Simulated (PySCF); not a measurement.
**NMR shielding calculation, with input and output: C4H11GaO**

The run: NMR shielding calculation of C4H11GaO, SMILES CC(C)(C)[O][GaH2]. Method and program: GIAO PBE0/pcSseg-1 NMR shielding, non-relativistic, IEF-PCM dichloromethane (PySCF 2.14.0).

The geometry comes from this level: GFN2-xTB. It belongs to a series of runs on one base structure; here: solvent dichloromethane; PBE0/pcSseg-1; damp 0.2. Figures and captions count atoms from 1; the log counts them from 0 in places.

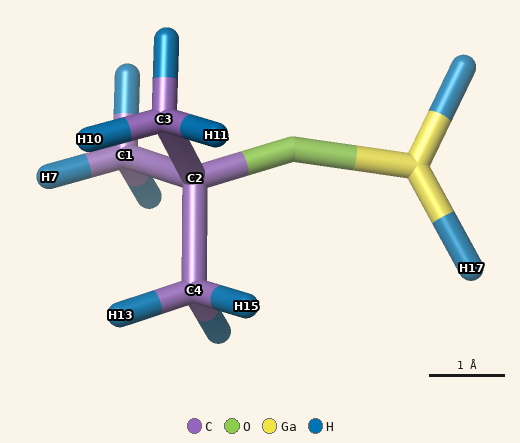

**Figure 1.** The input geometry (stick view, seen at a tilt; atoms are numbered from 1 in the order of the input). Sticks mark near contacts.

The input
```
{"job": {"kind": "nmr", "xc": "PBE0", "basis": "pcSseg-1", "solvent": "dichloromethane", "pop": true, "scf": {"damp": 0.2}}, "charge": 0, "multiplicity": 1}
C     -0.966423     0.406954    -1.165413
C     -0.313343    -0.014734     0.153028
C     -1.226210     0.331293     1.331792
C     -0.015395    -1.515681     0.139032
O      0.896223     0.703327     0.301239
Ga     2.574716     0.873306     0.485824
H     -1.905613    -0.119718    -1.312555
H     -0.296391     0.182030    -1.993471
H     -1.154768     1.477855    -1.154688
H     -2.172085    -0.197370     1.250352
H     -0.738946     0.051898     2.264520
H     -1.414264     1.402119     1.348221
H     -0.930927    -2.091183     0.028155
H      0.656969    -1.742905    -0.688212
H      0.475857    -1.795215     1.071006
H      2.934216     2.364559     0.567031
H      3.589387    -0.304505     0.557510
```

The first line tells a small driver script what to run in PySCF; the rest is the geometry in Å.

Command:
```bash
OMP_NUM_THREADS=1 python <driver script> task.json out
```

Output
```
damping 0.20 in the first 6 cycles
final grid: 128424 points
cycle   1  E = -2158.1847119624  dE = -3.731e-02  |g| = 1.234e+00  |ddm| = 3.545e+00
cycle   2  E = -2158.1062582698  dE =  7.845e-02  |g| = 1.298e+00  |ddm| = 1.472e+00
cycle   3  E = -2158.0457940280  dE =  6.046e-02  |g| = 1.495e+00  |ddm| = 1.637e+00
cycle   4  E = -2157.5979195980  dE =  4.479e-01  |g| = 1.996e+00  |ddm| = 2.342e+00
cycle   5  E = -2157.4413939878  dE =  1.565e-01  |g| = 2.428e+00  |ddm| = 2.735e+00
cycle   6  E = -2151.8629089047  dE =  5.578e+00  |g| = 3.947e+00  |ddm| = 1.296e+01
cycle   7  E = -2138.9368707085  dE =  1.293e+01  |g| = 1.140e+01  |ddm| = 1.443e+01
cycle   8  E = -2151.3578637766  dE = -1.242e+01  |g| = 5.472e+00  |ddm| = 4.729e+00
cycle   9  E = -2157.1603978426  dE = -5.803e+00  |g| = 2.763e+00  |ddm| = 3.477e+00
cycle  10  E = -2157.6671000270  dE = -5.067e-01  |g| = 1.772e+00  |ddm| = 1.079e+00
cycle  11  E = -2158.1382792908  dE = -4.712e-01  |g| = 1.082e+00  |ddm| = 9.248e-01
cycle  12  E = -2158.3577956117  dE = -2.195e-01  |g| = 2.859e-01  |ddm| = 7.383e-01
cycle  13  E = -2158.3698313937  dE = -1.204e-02  |g| = 1.147e-01  |ddm| = 2.176e-01
cycle  14  E = -2158.3722283035  dE = -2.397e-03  |g| = 1.297e-02  |ddm| = 1.025e-01
cycle  15  E = -2158.3722563015  dE = -2.800e-05  |g| = 4.563e-03  |ddm| = 1.473e-02
cycle  16  E = -2158.3722600726  dE = -3.771e-06  |g| = 1.438e-03  |ddm| = 3.647e-03
cycle  17  E = -2158.3722604993  dE = -4.268e-07  |g| = 2.567e-04  |ddm| = 1.093e-03
cycle  18  E = -2158.3722605159  dE = -1.653e-08  |g| = 4.070e-05  |ddm| = 2.919e-04
cycle  19  E = -2158.3722605163  dE = -4.111e-10  |g| = 1.084e-05  |ddm| = 5.776e-05
converged SCF energy = -2158.3722605163

GIAO shielding tensors (ppm)
atom      isotropic    diamagn.    paramagn.     s11        s22        s33       span
  0 C      152.051     248.641     -96.590    132.728    137.519    185.907     53.179
  1 C      108.853     237.981    -129.128     82.304     92.002    152.254     69.950
  2 C      151.968     248.355     -96.387    132.592    137.431    185.883     53.291
  3 C      152.604     250.305     -97.700    136.018    137.145    184.650     48.632
  4 O      156.553     404.872    -248.319     49.295    118.643    301.721    252.426
  5 Ga    1388.599    2640.399   -1251.800   1285.494   1289.044   1591.260    305.766
  6 H       30.380      30.888      -0.508     26.779     27.921     36.441      9.661
  7 H       30.366      31.139      -0.773     27.239     28.547     35.313      8.074
  8 H       30.112      30.858      -0.746     27.151     28.002     35.183      8.032
  9 H       30.383      30.524      -0.141     26.783     27.923     36.445      9.662
 10 H       30.367      30.730      -0.363     27.246     28.555     35.299      8.053
 11 H       30.112      30.558      -0.446     27.159     27.997     35.180      8.020
 12 H       30.243      31.139      -0.896     26.666     27.874     36.190      9.524
 13 H       30.198      31.803      -1.605     27.537     28.224     34.835      7.298
 14 H       30.202      31.678      -1.476     27.530     28.247     34.828      7.297
 15 H       26.732      29.119      -2.388     20.307     21.334     38.554     18.246
 16 H       26.082      28.488      -2.406     20.261     20.739     37.247     16.986
```

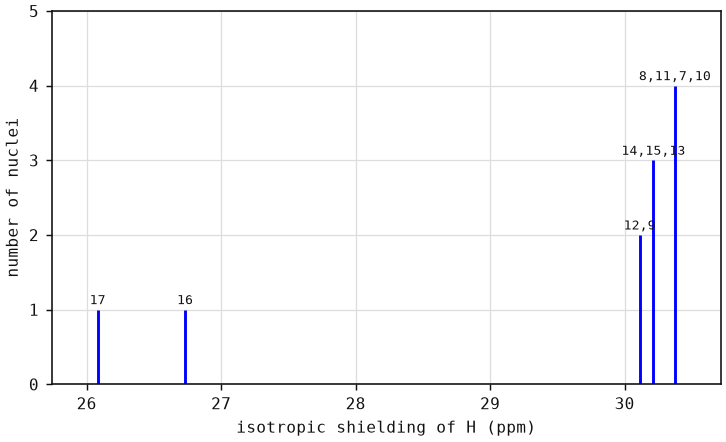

**Figure 2.** Isotropic shieldings of the hydrogen nuclei in this fixed geometry, labelled by atom number; shielding grows to the right, so chemical shift grows to the left. The least shielded is H17 (26.1 ppm), the most shielded H10 (30.4 ppm).

Results in brief

- outcome: converged
- total energy: −2158.372261 hartree
- HOMO: −7.42 eV
- LUMO: −0.64 eV
- dipole moment: 1.35 D
- isotropic shielding, C: 108.9 to 152.6 ppm
- isotropic shielding, O: 156.6 ppm
- isotropic shielding, Ga: 1388.6 ppm
- isotropic shielding, H: 26.1 to 30.4 ppm
- hardware: 1 CPU thread, shared host
- wall time: 35 s
- peak memory: 1.1 GiB

Settings chosen away from the usual ones: solvent dichloromethane; PBE0/pcSseg-1; damp 0.2. Spin–orbit coupling is left out, which matters for the heavy atoms.

Hardware used: one thread of Arm Neoverse V2. The machine was shared with other jobs.
